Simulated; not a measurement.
# Formation energy of H_i in C

An H interstitial, placed behind a C atom, on its antibonding side (H_i) in C (Fd3̄m), in a supercell of 128 atoms, by PBEsol. Formation energies are given with chemical potentials of the pure elements. Each straight piece belongs to one charge state, whose charge is the slope; dots mark the transition levels.

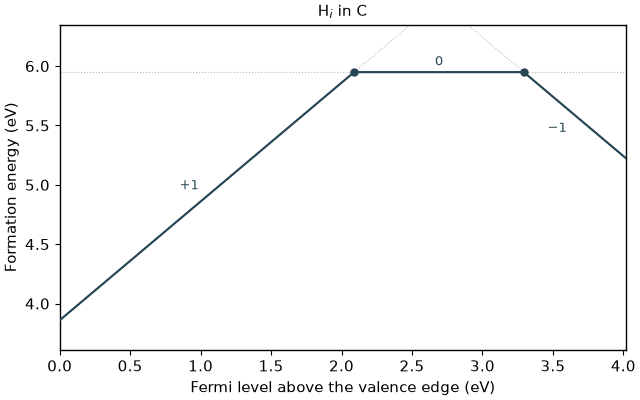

From the valence edge to the conduction edge the lowest charge state goes +1 → 0 → −1. The transition levels are ε(+1/0) = 2.09 eV and ε(0/−1) = 3.29 eV, counted from the valence edge.

Charge states from +1 to −1 were run. Only this site was run; in some charge states another one may be lower. Charged states carry corrections for the periodic images and the potential's zero, of up to 0.41 eV. The gap of 4.02 eV is that of PBEsol, which is as a rule too small; with a hybrid functional levels can move by an eV or more too. H is taken from the pure element. If one of its compounds is more stable under these conditions, the defect costs more, by the same amount in every charge state.

Values given without a source come from calculations.

Wall times in the study that this comes from, which may hold more runs than are used here:

| run | level | formula | atoms | charge | k-mesh | cutoff | hardware | runs | wall time |
| --- | --- | --- | --- | --- | --- | --- | --- | --- | --- |
| SCF | PBEsol | C | 2 | 0 | 13×13×13 | 420 eV | 8 threads of Arm Neoverse V2, shared host | 1 | 0.38 s |
| SCF | PBEsol | C | 128 | 0 | 1×1×1 | 420 eV | 8 threads of Arm Neoverse V2, shared host | 1 | 5.2 s |
| relaxation of atoms | PBEsol | HC128 | 129 | -1 | 1×1×1 | 420 eV | 8 threads of Arm Neoverse V2, shared host | 1 | 85 s |
| relaxation of atoms | PBEsol, spin-polarised | HC128 | 129 | 0 | 1×1×1 | 420 eV | 8 threads of Arm Neoverse V2, shared host | 1 | 2 min |
| relaxation of atoms | PBEsol | HC128 | 129 | +1 | 1×1×1 | 420 eV | 8 threads of Arm Neoverse V2, overloaded host | 1 | 3.5 min |
| relaxation of atoms and bands | PBEsol | C | 2 | 0 | 4×4×4 | 420 eV | 8 threads of Arm Neoverse V2, shared host | 1 | 1.6 s |
| SCF, from a saved state | PBEsol | HC128 | 129 | -1 | 2×2×2 | 420 eV | 8 threads of Arm Neoverse V2, shared host | 1 | 67 s |
| SCF, from a saved state | PBEsol, spin-polarised | HC128 | 129 | 0 | 2×2×2 | 420 eV | 8 threads of Arm Neoverse V2, shared host | 2 | 1.8 to 2.7 min each |
| SCF and fields at the nuclei, from a saved state | PBEsol, spin-polarised | HC128 | 129 | 0 | 2×2×2 | 420 eV | 8 threads of Arm Neoverse V2, shared host | 1 | 3 min |
| SCF, from a saved state | PBEsol | HC128 | 129 | +1 | 2×2×2 | 420 eV | 8 threads of Arm Neoverse V2, shared host | 1 | 89 s |
| SCF and bands | PBEsol | C | 2 | 0 | 8×8×8 | 420 eV | 8 threads of Arm Neoverse V2, shared host | 1 | 1.5 s |
| place-levels (post-processing) | PBEsol | HC128 | 129 | 0 | – | – | 8 threads of Arm Neoverse V2, shared host | 1 | 0.74 s |

Each time is that of one step. Some steps read the files of earlier runs, which need not all be listed here.
